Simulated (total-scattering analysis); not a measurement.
# Pair distribution function of liquid Al₂O₃

Liquid Al₂O₃ at 2500 K, in a periodic box of 70 atoms; ab initio molecular dynamics, DFT, PBE, plane waves, PAW, Langevin thermostat, no spin, fixed volume, run in the unnamed code. The density is 2.74 g/cm³, the mean pressure 1.7 GPa. All curves are averages over 1.1 ps. That is long enough for bond lengths and angles, too short for slow changes of the network. It starts from the last frame of a classical run.

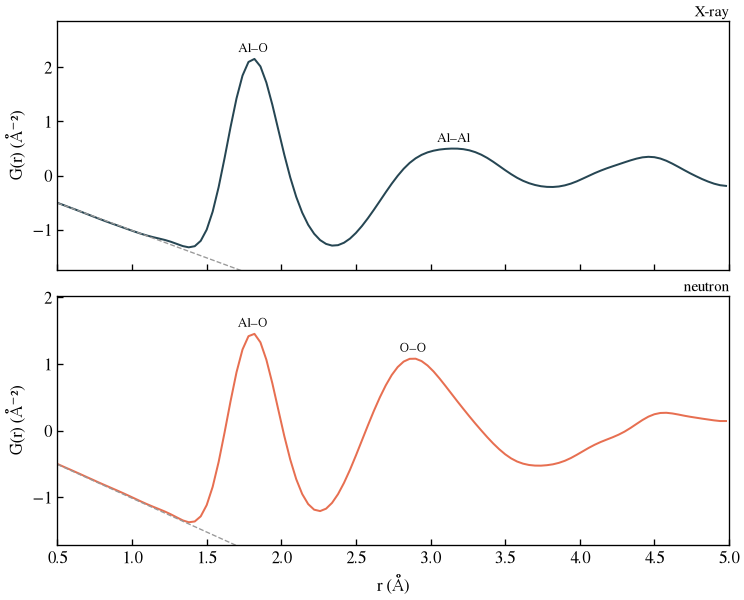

In the X-ray curve the peak at 1.81 Å comes mainly from Al–O pairs and that at 3.15 Å from Al–Al pairs. In the neutron curve the peak at 1.81 Å comes mainly from Al–O pairs and that at 2.88 Å from O–O pairs. X-rays bring out Al–Al (27 % of their weight at Q = 0, 8 % for neutrons), neutrons O–O (51 % against 23 %). The dashed line is −4πρ₀r, with 0.0808 atoms per Å³; G(r) runs along it at small r, where there are no pairs. The curves include the broadening of a measurement up to Q = 20 Å⁻¹ with a Lorch window.

Values given without a source come from calculations.

Measured cost: 68 min on 4 threads of Intel Xeon Platinum 8259CL at 2.50GHz (Skylake/Cascade Lake), shared host (unnamed code, dynamics stopped short of 1108 steps, PBE, Al2O3, 70 atoms, k-mesh 1×1×1, cutoff 420 eV).
